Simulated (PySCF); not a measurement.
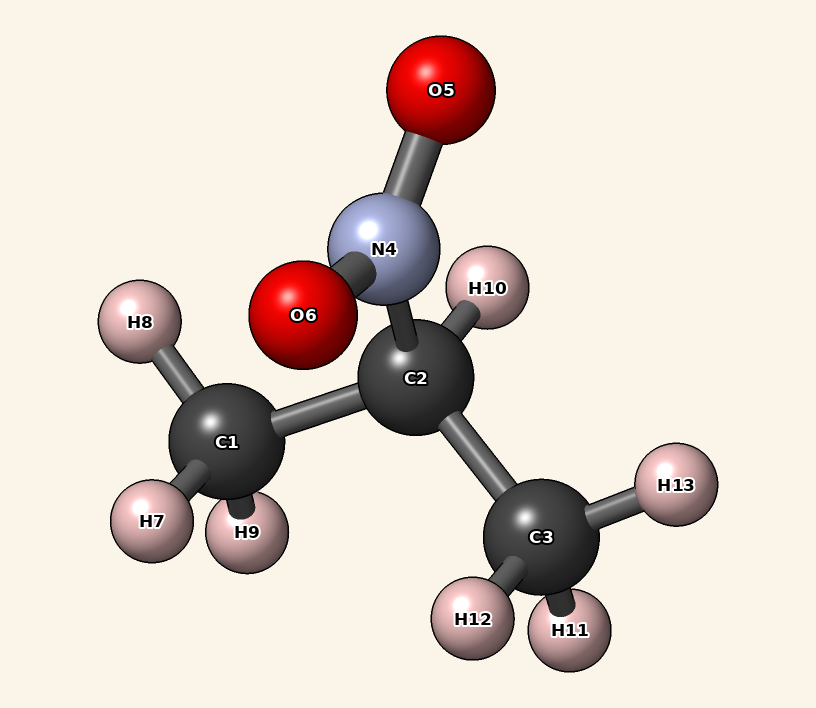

The thickness of each stick grows with its Mayer bond order. The computed structure is the end point of a PBE0-D3(BJ)/def2-SVP optimisation. No frequency run is at hand to confirm it as a minimum. Level of theory: PBE0/pcSseg-1 (PySCF 2.14.0).

Question. Which bond has the lowest Mayer bond order?

Answer. C2–N4, 0.77, at 1.511 Å.

List the Mayer bond orders of C1–H8, C1–C2, C2–N4, C2–H10, C1–H9, C1–H7, C3–H13, N4–O5, N4–O6 (one bond of each equivalent set). Atoms whose distances differ by more than 0.02 Å in this geometry are listed apart.

| bond | Mayer order | length (Å) |
| --- | --- | --- |
| C1–H8 | 0.96 | 1.100 |
| C1–C2 | 1.02 | 1.516 |
| C2–N4 | 0.77 | 1.511 |
| C2–H10 | 0.94 | 1.097 |
| C1–H9 | 0.96 | 1.099 |
| C1–H7 | 0.95 | 1.099 |
| C3–H13 | 0.96 | 1.100 |
| N4–O5 | 1.60 | 1.208 |
| N4–O6 | 1.58 | 1.209 |

The PBE0/pcSseg-1 NMR shielding run behind this (13 atoms in its input) took 24 s of wall time on one thread (processor not recorded).
